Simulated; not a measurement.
## Scatterers in a linear Pt chain

Wanted: T(E), conductance and thermopower of the chain with each of a few defects.

Calculated with an electronic-structure code; DFT PBE, plane waves, PAW; relaxation of a chain's period, in the first sound run; inputs show where later runs differ.

## Step 1: The starting structure

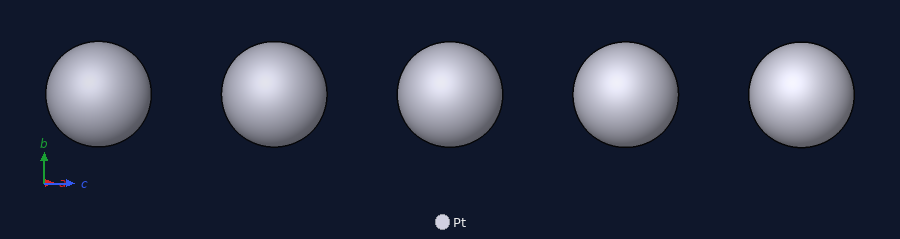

The starting structure, seen from the side, with the c axis across the page (platinum light grey). 1×1×4 cells are drawn. Some periodic images of atoms are drawn too.

The cell holds 1 atom: 1 Pt. Its edges and angles: a = 7.500 Å, b = 7.500 Å, c = 2.530 Å, α = 90.0°, β = 90.0°, γ = 90.0°. Vacuum lies along a and b. The structure's axis is c.

## Step 2: Relaxation of atoms and period

Band widths follow the bond lengths, so the chain is relaxed first. The atoms and the third cell vector are free; the box across stays fixed as vacuum. Moments are seeded so that a magnetic state can form if it lies lower. A Fermi-Dirac smearing is set since the result may be a metal. The pressure printed is a third of the stress's trace over the whole box, vacuum included; only the stress along the axis is relaxed.

File input.yaml:

```yaml
crystal:
  lattice:
    - [7.5, 0.0, 0.0]
    - [0.0, 7.5, 0.0]
    - [0.0, 0.0, 2.5296]
  atoms:
    - { symbol: Pt, position: [0.5, 0.5, 0.0], spin: 0.6 }
magnetization:
  spin_polarized: true
kpoints:
  mp_grid: { grid: [1, 1, 32] }
scf:
  occupations: { method: fermi_dirac, width: 0.05 }
hamiltonian:
  xc: pbe
relax:
  cell: { fix: [a, b, alpha, beta, gamma] }
  max_steps: 60
```

Launch:

```console
$ dft run input.yaml --threads 4 --pin off --max-ram 8192MiB --backend cpu --events-out ev --progress --plain --runs-dir out
```

Numbers of over 12 decimals in the logs are rounded to 6 here.

Output:

```text
Engine: dft, x86_64-unknown-linux-gnu
Pseudopotentials: kind: paw
Pseudopotential: Pt, paw, valence charge 18, recommended cutoff 420 eV (normal), Pt.paw
Functional definition: PBE
  parameter kappa = 0.804
  parameter beta = 0.066725
  exchange = pbe_x(kappa = kappa, mu = beta*pi^2/3)
  correlation = pbe_c(beta = beta)
Crystal: 1 atoms, lattice volume = 142.290 Å³
Basis set: ecut = 420 eV, 2777 PW (Γ), exchange–correlation on 108×108×36 points (8 copies of the dense FFT grid, shifted against one another)
Bands: 14, of which v1, the nominal top of the filled ones, is band 9 counted from 1 (8 counted from 0)
Symmetry: 16 space group operations
Space group: P4/mmm (ITA 123), of the structure as read, at distance tolerance 5.2e-5 Å
Magnetic group: BNS 123.339 (UNI 999), of the structure as read, at distance tolerance 5.2e-5 Å
k-points: 17 of 32
Non-local potential: Pt, projectors of the file, l = 0: 3, l = 1: 2, l = 2: 2, l = 3: 1
PAW form: soft (Blöchl's): semilocal exchange-correlation on the pseudo side does not see the compensation charge
PAW one-centre angular grid: Pt, 590 points (default); XC on 64 Gauss nodes
Initial density: superposition of atomic densities (neutral atoms: chi_scale 0, normalization atom)
Starting moments: Σ|m| = 0.6 μB on 1 of 1 site
Initial wavefunctions: pseudopotential atomic-orbital guess
Functional: x = pbe(κ = 0.804, μ = 0.219515), c = pbe(β = 0.066725)
iter 1 solved again at ethr=2.84e-3 eV; its pass at ethr=3.10e-3 eV (dr2=5.10e-1 eV) is discarded
SCF iter   1: F=—  HF=-12520.005917 eV  |F-HF|=—  |Δ(HF+E_count)|=         —  Δρ=1.17e-2 (↑1.13e-2 ↓1.17e-2)  dr2=5.11e-1  dr2_m=6.74e-3  M=0.564 μB ∫|m|=0.564 μB  β_m=0.30  ethr=2.84e-3  ⟨swp⟩=1.0  Hψ=3062  notcnv=0
Mixer restart at iter 1: flushing history
preconditioner: auto → LDOS  [metal: Δε(μ)=0.104 eV  Ē_g=7.377 eV  σ=0.050 eV  W_gap=0.46  n_scr=20 (ndim 8)  ℏωp=9.8 eV  f_vac=0.709  D(μ)=3.51/eV (n_scr^D=20)]
spin=Collinear: LDOS preconditioning applied to the charge; magnetization (m = ρ↑ − ρ↓) channel mixes plain (no charge-response kernel on spin).
SCF iter   2: F=—  HF=-12520.052017 eV  |F-HF|=—  |Δ(HF+E_count)|=   4.61e-2  Δρ=7.44e-3 (↑6.92e-3 ↓7.44e-3)  dr2=1.62e-1  dr2_m=4.71e-3  M=0.541 μB ∫|m|=0.542 μB  β_m=0.50  ethr=2.84e-3  ⟨swp⟩=2.1  Hψ=628  notcnv=0
SCF iter   3: F=—  HF=-12520.189926 eV  |F-HF|=—  |Δ(HF+E_count)|=         —  Δρ=5.05e-3 (↑4.55e-3 ↓5.05e-3)  dr2=8.17e-3  dr2_m=2.39e-2  M=0.285 μB ∫|m|=0.285 μB  β_m=0.50  ethr=9.01e-4  ⟨swp⟩=2.2  Hψ=970  notcnv=0
Mixer restart at iter 3: flushing history
SCF iter   4: F=—  HF=-12520.203514 eV  |F-HF|=—  |Δ(HF+E_count)|=   1.36e-2  Δρ=3.54e-3 (↑3.54e-3 ↓3.32e-3)  dr2=2.19e-3  dr2_m=1.35e-2  M=0.219 μB ∫|m|=0.219 μB  β_m=0.70  ethr=4.54e-5  ⟨swp⟩=2.8  Hψ=936  notcnv=0  defer=7
SCF iter   5: F=—  HF=-12520.213314 eV  |F-HF|=—  |Δ(HF+E_count)|=   9.80e-3  Δρ=1.09e-3 (↑6.78e-4 ↓1.09e-3)  dr2=6.82e-4  dr2_m=8.23e-4  M=0.088 μB ∫|m|=0.088 μB  β_m=0.75  ethr=1.22e-5  ⟨swp⟩=2.0  Hψ=943  notcnv=0  defer=8
SCF iter   6: F=—  HF=-12520.213350 eV  |F-HF|=—  |Δ(HF+E_count)|=   3.67e-5  Δρ=5.56e-4 (↑3.57e-4 ↓5.56e-4)  dr2=3.39e-5  dr2_m=2.53e-4  M=0.048 μB ∫|m|=0.048 μB  β_m=0.88  ethr=3.79e-6  ⟨swp⟩=2.1  Hψ=830  notcnv=0  defer=10
SCF iter   7: F=—  HF=-12520.213654 eV  |F-HF|=—  |Δ(HF+E_count)|=   3.04e-4  Δρ=1.55e-4 (↑1.05e-4 ↓1.55e-4)  dr2=1.95e-5  dr2_m=1.59e-5  M=0.012 μB ∫|m|=0.012 μB  β_m=0.87  ethr=1.89e-7  ⟨swp⟩=2.0  Hψ=865  notcnv=0  defer=10
SCF iter   8: F=—  HF=-12520.213621 eV  |F-HF|=—  |Δ(HF+E_count)|=   3.32e-5  Δρ=3.61e-5 (↑2.57e-5 ↓3.61e-5)  dr2=1.06e-6  dr2_m=8.58e-7  M=0.003 μB ∫|m|=0.003 μB  β_m=0.94  ethr=1.08e-7  ⟨swp⟩=2.0  Hψ=695  notcnv=0  defer=10
SCF iter   9: F=—  HF=-12520.213625 eV  |F-HF|=—  |Δ(HF+E_count)|=   4.54e-6  Δρ=1.50e-5 (↑7.51e-6 ↓1.50e-5)  dr2=1.43e-7  dr2_m=9.75e-8  M=0.001 μB ∫|m|=0.001 μB  β_m=0.91  ethr=5.86e-9  ⟨swp⟩=2.0  Hψ=752  notcnv=0  defer=10
SCF iter  10: F=—  HF=-12520.213626 eV  |F-HF|=—  |Δ(HF+E_count)|=   1.77e-7  Δρ=3.03e-6 (↑3.03e-6 ↓2.19e-6)  dr2=3.77e-9  dr2_m=6.88e-9  M=0.000 μB ∫|m|=0.000 μB  β_m=0.96  ethr=7.96e-10  ⟨swp⟩=2.1  Hψ=749  notcnv=0  defer=10
SCF iter  11: F=—  HF=-12520.213626 eV  |F-HF|=—  |Δ(HF+E_count)|=   1.21e-8  Δρ=4.00e-7 (↑4.00e-7 ↓3.68e-7)  dr2=2.03e-10  dr2_m=1.71e-10  M=0.000 μB ∫|m|=0.000 μB  β_m=0.98  ethr=2.10e-11  ⟨swp⟩=2.0  Hψ=788  notcnv=0  defer=10
SCF iter  12: F=-12520.213626 eV  HF=-12520.213626 eV  |F-HF|=3.64e-12  |Δ(HF+E_count)|=  2.18e-10  Δρ=9.67e-8 (↑5.88e-8 ↓9.67e-8)  dr2=7.41e-12  dr2_m=4.02e-12  M=-0.000 μB ∫|m|=0.000 μB  ethr=1.13e-12  ⟨swp⟩=1.0  Hψ=1378  notcnv=0
WARN: the starting moments were not kept: the SCF closed with an absolute magnetisation of 2.9e-6 μB, where they sum to 0.6 μB in size (1 site). That is at most 0.1 of that sum. Measured as dr2_m measures the in/out step, that magnetisation stands 3.3e-12 eV from none, at or under the dr2_threshold of 1.0e-7 eV: it is no larger than a step whose dr2_m would equal this threshold. The system may hold no moment; this SC [...]
SCF 1 converged in 12 iterations: F = -12520.213626 eV  dr2 = 7.41e-12
  greatest PAW one-centre occupation: 1.000 electrons in one spin orbital (limit 2), on the Pt atom at site 0 (counted from 0), in its partial waves of l = 0
relax step   1: F+E_penalty+E_count = -12520.21362560 eV  Δ(F+E_penalty+E_count) = +0.000e0 eV  max|allowed force component| = 0.000e0 eV/Å  Δτ_max = 0.0000 Å  P = -1.938 GPa  Ω = 142.290 Å³  fix = [a, b, alpha, beta, gamma]  reactions: a -0.103, b -0.103 GPa  (12 SCF iters, dr2 threshold 1.00e-7 eV, accepted)
Crystal: 1 atoms, lattice volume = 135.353 Å³
Basis set: ecut = 420 eV, 2625 PW (Γ), exchange–correlation on 108×108×36 points (8 copies of the dense FFT grid, shifted against one another)
Initial density: handed on by an earlier stage of this run
Starting moments: Σ|m| = 0.6 μB on 1 of 1 site; this step starts from the density that it was given
Initial wavefunctions: those handed on with the density
iter 1 solved again at ethr=2.70e-5 eV; its pass at ethr=3.10e-3 eV (dr2=4.86e-3 eV) is discarded
SCF iter   1: F=—  HF=-12520.399094 eV  |F-HF|=—  |Δ(HF+E_count)|=         —  Δρ=1.53e-3 (↑1.53e-3 ↓1.12e-3)  dr2=4.72e-3  dr2_m=1.10e-4  M=0.021 μB ∫|m|=0.021 μB  β_m=0.65  ethr=2.70e-5  ⟨swp⟩=1.6  Hψ=3393  notcnv=0
preconditioner: auto → LDOS  [metal: Δε(μ)=0.053 eV  Ē_g=7.984 eV  σ=0.050 eV  W_gap=0.24  n_scr=8 (ndim 8)  ℏωp=10.1 eV  f_vac=0.710  D(μ)=1.68/eV (n_scr^D=8)]
[...]
iter 6 did not close the SCF: its close was put off for a magnetic moment that had not settled (scf_convergence_deferred on its scf_iter line)
SCF iter   6: F=-12520.409228 eV  HF=-12520.409228 eV  |F-HF|=6.67e-9  |Δ(HF+E_count)|=   4.05e-8  Δρ=1.72e-6 (↑1.72e-6 ↓1.29e-6)  dr2=1.02e-9  dr2_m=2.29e-9  M=0.000 μB ∫|m|=0.000 μB  β_m=0.90  ethr=5.56e-10  ⟨swp⟩=2.1  Hψ=1583  notcnv=0
iter 7 did not close the SCF: its close was put off for a magnetic moment that had not settled (scf_convergence_deferred on its scf_iter line)
SCF iter   7: F=-12520.409228 eV  HF=-12520.409228 eV  |F-HF|=3.27e-11  |Δ(HF+E_count)|=   8.08e-9  Δρ=1.98e-7 (↑1.69e-7 ↓1.98e-7)  dr2=2.00e-11  dr2_m=2.87e-11  M=0.000 μB ∫|m|=0.000 μB  β_m=0.95  ethr=5.65e-12  ⟨swp⟩=1.0  Hψ=1411  notcnv=0
SCF iter   8: F=-12520.409228 eV  HF=-12520.409228 eV  |F-HF|=5.46e-12  |Δ(HF+E_count)|=  5.46e-11  Δρ=3.96e-8 (↑3.96e-8 ↓1.89e-8)  dr2=1.30e-12  dr2_m=6.58e-13  M=0.000 μB ∫|m|=0.000 μB  ethr=1.00e-12  ⟨swp⟩=1.0  Hψ=1108  notcnv=0
the starting moments were not kept: the SCF closed with an absolute magnetisation of 1.3e-6 μB, where they sum to 0.6 μB in size (1 site). That is at most 0.1 of that sum. Measured as dr2_m measures the in/out step, that magnetisation stands 7.5e-13 eV from none, at or under the dr2_threshold of 1.0e-7 eV: it is no larger than a step whose dr2_m would equal this threshold.
SCF 3 converged in 8 iterations: F = -12520.409228 eV  dr2 = 1.30e-12
relax step   3: F+E_penalty+E_count = -12520.40922775 eV  Δ(F+E_penalty+E_count) = -1.225e-2 eV  max|allowed force component| = 0.000e0 eV/Å  Δτ_max = 0.0000 Å  P = +0.614 GPa  Ω = 130.138 Å³  energy of the carried Pulay correction = +1.420e-3 eV  fix = [a, b, alpha, beta, gamma]  reactions: a -0.103, b -0.103 GPa  (8 SCF iters, dr2 threshold 1.00e-7 eV, accepted)
[...]
relax step   4: F+E_penalty+E_count = -12520.42194182 eV  Δ(F+E_penalty+E_count) = -1.271e-2 eV  max|allowed force component| = 0.000e0 eV/Å  Δτ_max = 0.0000 Å  P = -0.081 GPa  Ω = 132.273 Å³  energy of the carried Pulay correction = +1.169e-3 eV  fix = [a, b, alpha, beta, gamma]  reactions: a -0.104, b -0.104 GPa  (7 SCF iters, dr2 threshold 1.00e-7 eV, accepted)
Basis set: ecut = 420 eV, 2583 PW (Γ), exchange–correlation on 108×108×32 points (8 copies of the dense FFT grid, shifted against one another)
Initial wavefunctions: pseudopotential atomic-orbital guess (no wavefunctions were taken with the density)
iter 1 solved again at ethr=3.65e-7 eV; its pass at ethr=3.10e-3 eV (dr2=6.57e-5 eV) is discarded
SCF iter   1: F=—  HF=-12520.420654 eV  |F-HF|=—  |Δ(HF+E_count)|=         —  Δρ=7.94e-5 (↑7.94e-5 ↓7.94e-5)  dr2=6.37e-6  dr2_m=1.63e-11  M=-0.000 μB ∫|m|=0.000 μB  β_m=0.65  ethr=3.65e-7  ⟨swp⟩=3.2  Hψ=3826  notcnv=0
preconditioner: auto → LDOS  [metal: Δε(μ)=0.084 eV  Ē_g=8.251 eV  σ=0.050 eV  W_gap=0.37  n_scr=8 (ndim 8)  ℏωp=10.2 eV  f_vac=0.711  D(μ)=1.55/eV (n_scr^D=8)]
spin=Collinear: LDOS preconditioning applied to the charge; magnetization (m = ρ↑ − ρ↓) channel mixes plain (no charge-response kernel on spin).
SCF iter   2: F=—  HF=-12520.420658 eV  |F-HF|=—  |Δ(HF+E_count)|=   4.40e-6  Δρ=2.55e-5 (↑2.55e-5 ↓2.55e-5)  dr2=4.89e-7  dr2_m=3.79e-12  M=-0.000 μB ∫|m|=0.000 μB  β_m=0.57  ethr=3.54e-8  ⟨swp⟩=2.2  Hψ=774  notcnv=0
SCF iter   3: F=—  HF=-12520.420659 eV  |F-HF|=—  |Δ(HF+E_count)|=   6.06e-7  Δρ=6.44e-6 (↑6.44e-6 ↓6.43e-6)  dr2=4.00e-8  dr2_m=9.79e-13  M=-0.000 μB ∫|m|=0.000 μB  β_m=0.73  ethr=2.72e-9  ⟨swp⟩=2.3  Hψ=690  notcnv=0
SCF iter   4: F=—  HF=-12520.420659 eV  |F-HF|=—  |Δ(HF+E_count)|=   1.24e-7  Δρ=9.43e-7 (↑9.42e-7 ↓9.43e-7)  dr2=2.40e-9  dr2_m=1.09e-13  M=-0.000 μB ∫|m|=0.000 μB  β_m=0.69  ethr=2.22e-10  ⟨swp⟩=2.1  Hψ=660  notcnv=0
SCF iter   5: F=—  HF=-12520.420659 eV  |F-HF|=—  |Δ(HF+E_count)|=   5.66e-9  Δρ=2.47e-7 (↑2.41e-7 ↓2.47e-7)  dr2=1.65e-10  dr2_m=3.23e-14  M=-0.000 μB ∫|m|=0.000 μB  β_m=0.67  ethr=1.33e-11  ⟨swp⟩=2.6  Hψ=794  notcnv=0
SCF iter   6: F=—  HF=-12520.420659 eV  |F-HF|=—  |Δ(HF+E_count)|=   4.86e-8  Δρ=2.98e-8 (↑2.86e-8 ↓2.98e-8)  dr2=9.66e-13  dr2_m=3.88e-15  M=-0.000 μB ∫|m|=0.000 μB  β_m=0.72  ethr=1.00e-12  ⟨swp⟩=2.3  Hψ=754  notcnv=0
SCF iter   7: F=-12520.420659 eV  HF=-12520.420659 eV  |F-HF|=1.09e-11  |Δ(HF+E_count)|=  1.46e-11  Δρ=6.71e-9 (↑6.71e-9 ↓6.24e-9)  dr2=9.52e-14  dr2_m=4.29e-16  M=-0.000 μB ∫|m|=0.000 μB  ethr=1.00e-12  ⟨swp⟩=3.8  Hψ=1762  notcnv=0
the starting moments were not kept: the SCF closed with an absolute magnetisation of 3.3e-8 μB, where they sum to 0.6 μB in size (1 site). That is at most 0.1 of that sum. Measured as dr2_m measures the in/out step, that magnetisation stands 5.0e-16 eV from none, at or under the dr2_threshold of 1.0e-11 eV: it is no larger than a step whose dr2_m would equal this threshold.
SCF 5 converged in 7 iterations: F = -12520.420659 eV  dr2 = 9.52e-14
relax step   5: F+E_penalty+E_count = -12520.42065865 eV  Δ(F+E_penalty+E_count) = +1.283e-3 eV  max|allowed force component| = 0.000e0 eV/Å  Δτ_max = 0.0000 Å  P = -0.081 GPa  Ω = 132.273 Å³  fix = [a, b, alpha, beta, gamma]  reactions: a -0.102, b -0.102 GPa  stress off target by 3.75e-2 GPa on what of the cell is left free  SCF on the basis re-selected at this cell (its energy is not comparable with the rows above)  (7 SCF iters)
basis re-selected at this cell: Δ(F+E_penalty+E_count) = +1.283e-3 eV, ΔP = +0.001 GPa vs the last step (what re-selecting the basis moved, of the pressure what is left beyond the Pulay correction that the steps carried, after the strain that the cell walked since its last selection, with what the two solves' SCF thresholds leave and, on support functions, any second-order correction that the steps lacked; it is no measure of the basis error at this ecutwfc). The dense FFT grid was sized anew with the basis: this SCF ran on 54×54×16 points, the steps before it on 54×54×18, so part of this shift can come from that change (see relax.cell in the input reference). [rest of the remark cut]
SCF converged after 7 iterations
Magnetization: -0.0000 μB (9.0000 up, 9.0000 down)
Absolute magnetization: 0.0000 μB (∫|ρ↑−ρ↓|, with the PAW one-centre terms)
Spin contamination: 0.0000 ħ² per cell (⟨S²⟩ above its minimum at these occupations)
Per-site moments (μB) at R_I (Å): [(-2.3251308083270522e-8, 0.970000)]
Free energy (F): -12520.420659 eV
Harris-Foulkes:  -12520.420659 eV  (|F-HF|=1.09e-11)
Internal energy: -12520.408357 eV  (E = F + TS)
E sigma→0 (E₀):  -12520.414508 eV
Entropy (-TS):   -0.012301 eV (-12.301 meV/atom)
Fermi energy:    -2.799117 eV
--- Per-component energies (eV) ---
  E_band       = -575.901413
  E_kinetic    = 636.562105
  E_local      = -5406.788337  (includes V_loc(G=0)·N_el)
  E_nonlocal   = 201.842072
  E_hartree    = 2291.274946
  E_xc         = -259.005856
  E_vxc        = -298.766165  (∫ρ·V_xc dr)
  E_paw        = -9455.307256  (= ΣΔE_a)
  E_vpaw       = -291.301164  (= ΣTr[D̂ρ^β])
  E_aug_tail   = 0.000199  (compensation charges beyond the density's cutoff)
  E_ewald      = -528.986229
  E_smearing   = -0.012301  (= −TS)
  E_closure    = 0.000000  (closes the sum)
  Σ components = -12520.420659   (vs F -12520.420659, Δ=0.00e0)
--- Forces (eV/Å), atoms counted from 1 ---
  atom   1  Pt     0.00000000    -0.00000000     0.00000000
  max |Σ_I F_I| component: 1.26e-28 eV/Å
--- Stress (GPa, compression-positive) ---
       -0.102381       0.000000       0.000000
        0.000000      -0.102381       0.000000
        0.000000       0.000000      -0.037548
  P = ⅓ Tr σ = -0.0808 GPa (-0.808 kbar)
--- Relaxed structure (4 steps of the walk, 4 accepted, 1 SCFs on fresh bases) ---
  F+E_penalty+E_count = -12520.42065865 eV   max|allowed force component| = 0.000e0 eV/Å   (the final SCF, on the basis selected at the relaxed cell)
  cell:  # Å, volume = 132.2728 Å³
    - [7.5, 0.0, 0.0]
    - [0.0, 7.5, 0.0]
    - [0.0, 0.0, 2.351516]
  atoms:
    - { symbol: Pt, position: [0.5, 0.5, 0.0] }
```

Wall time 3.1 s (4 threads of AMD EPYC 9R45, shared host); peak memory 0.48 GiB; 11 s of CPU time.

Step by step:

```csv
step,energy less that of the first step (eV),largest force component (eV/Å),pressure (GPa),volume (Å³)
1,0.0000,0.0000,-1.94,142.29
2,-0.1833,0.0000,-0.87,135.35
3,-0.1956,0.0000,0.61,130.14
4,-0.2083,0.0000,-0.08,132.27
5*,-0.2070,0.0000,-0.08,132.27
```

Relaxation steps marked * repeat the geometry before them on a plane-wave basis chosen anew for their cell, so energy and pressure can jump there.

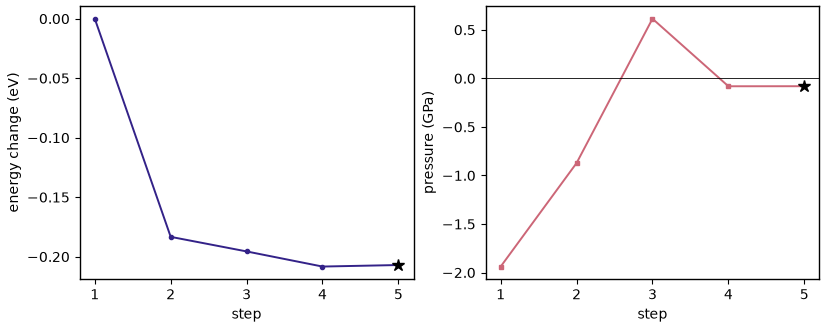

Energy and pressure along the relaxation. Stars mark steps on a basis chosen anew.

```csv
cell as run,before,after,change
c (Å),2.530,2.352,-7.0 %
```

Final coordinates:

```xyz
1
Lattice="7.5000 0.0000 0.0000 0.0000 7.5000 0.0000 0.0000 0.0000 2.3515" Properties=species:S:1:pos:R:3
Pt    3.7500    3.7500    0.0000
```

This step gave:

```yaml
energy_at_zero_smearing: -12520.4145 eV
cell_length_along_the_wire: 2.352 Å
```

The cell's length comes to 2.352 Å with no moment.

[end of part 1 of 6]

[Logs are printed without paths, hosts, clocks, repeated set-up lines and the standing remarks that a program may print on its own settings, such as how far it seeks lower states.]

[Hosts, paths, dates, database ids (printed as entryN), source tags and the programs' standing remarks are cut or masked in the printed files.]
